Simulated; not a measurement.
**Two runs on C2H5NOSi**

System: C2H5NOSi.
Method of run 1: RKS PBE0-D4/def2-TZVPP.

The geometry comes from this level: PBE0-D4/def2-TZVP. Text and figures count atoms from 1; the logs count them from 0 in places.

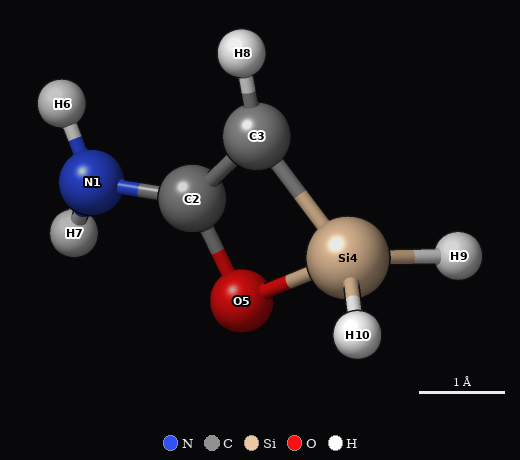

Fig. 1: The structure (ball-and-stick view, seen at a tilt; atoms are numbered from 1 in the order of the input).

Input, run 1:
```yaml
crystal:
  periodic: [false, false, false]
  atoms:
    - {symbol: N, position_ang: [-1.164864, 0.263556, -1.445453]}
    - {symbol: C, position_ang: [-0.326356, 0.053502, -0.405876]}
    - {symbol: C, position_ang: [-0.384573, -0.699420, 0.728865]}
    - {symbol: Si, position_ang: [1.291423, -0.082080, 0.995432]}
    - {symbol: O, position_ang: [0.885371, 0.689575, -0.495341]}
    - {symbol: H, position_ang: [-2.130177, 0.015092, -1.325210]}
    - {symbol: H, position_ang: [-0.972008, 1.065044, -2.021512]}
    - {symbol: H, position_ang: [-1.187428, -1.318295, 1.088214]}
    - {symbol: H, position_ang: [1.591641, 0.920084, 2.050390]}
    - {symbol: H, position_ang: [2.480071, -0.958257, 0.833490]}
basis:
  gaussian: {orbitals: def2-TZVPP}
hamiltonian: {xc: pbe0, dispersion: d4}
output: {orbitals: {seedname: orbitals}}
```

Hardware: 4 threads of Oxide Virtual Turin-like, 27 GiB of memory available, shared host.

Output (run 1):
```
Functional definition: PBE0
  parameter a = 0.25
  parameter kappa = 0.804
  parameter beta = 0.06672455060314922
  exchange = (1 - a)*pbe_x(kappa = kappa, mu = beta*pi^2/3) + a*exact_x
  correlation = pbe_c(beta = beta)
1252 factors; their error is unknown
mean field evaluation 1: about -13553.7645 eV, gradient 6.8e1 eV
mean field evaluation 2: about -13548.0248 eV, gradient 8.3e1 eV
mean field evaluation 4: about -13562.7374 eV, gradient 6.7e0 eV
mean field evaluation 8: about -13562.8542 eV, gradient 3.8e-1 eV
mean field evaluation 16: about -13562.8544 eV, gradient 4.0e-5 eV
mean field -13562.85435722 eV, -498.4257043949 hartree, gradient 4.0e-5 eV, S^2 0.000000; 0 other end points of the search recorded, 0 dependent functions left out
reference -13562.85438715 eV, -498.4257054949 hartree; 23, 23 occupied and 213, 213 virtual orbitals, 1252 factors
Total energy: -13563.03000330 eV, -498.4321592695 hartree
```

The input of run 2 differs as follows (lines with − go, lines with + come):
```diff
-  gaussian: {orbitals: def2-TZVPP}
+  gaussian: {orbitals: def2-SVP}
```

How does run 2 compare with run 1?

The total energy of run 2 is 218.0 kcal/mol higher, which measures the change of settings and not a stability. The HOMO goes from −6.09 to −5.95 eV. The LUMO goes from 0.05 to 0.50 eV. The basis functions go from 236 to 99.

Output (run 2):
```
Functional definition: PBE0
  parameter a = 0.25
  parameter kappa = 0.804
  parameter beta = 0.06672455060314922
  exchange = (1 - a)*pbe_x(kappa = kappa, mu = beta*pi^2/3) + a*exact_x
  correlation = pbe_c(beta = beta)
1117 factors; their error is unknown
mean field evaluation 1: about -13546.4009 eV, gradient 5.7e1 eV
mean field evaluation 2: about -13543.9197 eV, gradient 6.5e1 eV
mean field evaluation 4: about -13553.3315 eV, gradient 3.8e0 eV
mean field evaluation 8: about -13553.3564 eV, gradient 6.6e-2 eV
mean field evaluation 16: about -13553.4021 eV, gradient 1.8e-5 eV
mean field -13553.40213851 eV, -498.0783417645 hartree, gradient 1.8e-5 eV, S^2 0.000000; 0 other end points of the search recorded, 0 dependent functions left out
reference -13553.40216358 eV, -498.0783426855 hartree; 23, 23 occupied and 76, 76 virtual orbitals, 1117 factors
Total energy: -13553.57777973 eV, -498.0847964601 hartree
```

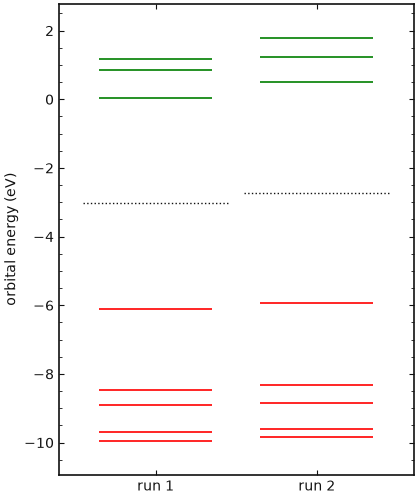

Fig. 2: The five highest filled and three lowest empty orbital energies of the two runs; the dotted lines part filled from empty levels. The HOMO–LUMO gap is 6.15 eV in run 1 and 6.45 eV in run 2.

The two runs side by side:

```tsv
quantity	run 1	run 2
outcome	converged	converged
total energy (hartree)	−498.432159	−498.084796
HOMO (eV)	−6.09	−5.95
LUMO (eV)	0.05	0.50
basis functions	236	99
wall time (shared host)	2.9 s	1.1 s
```
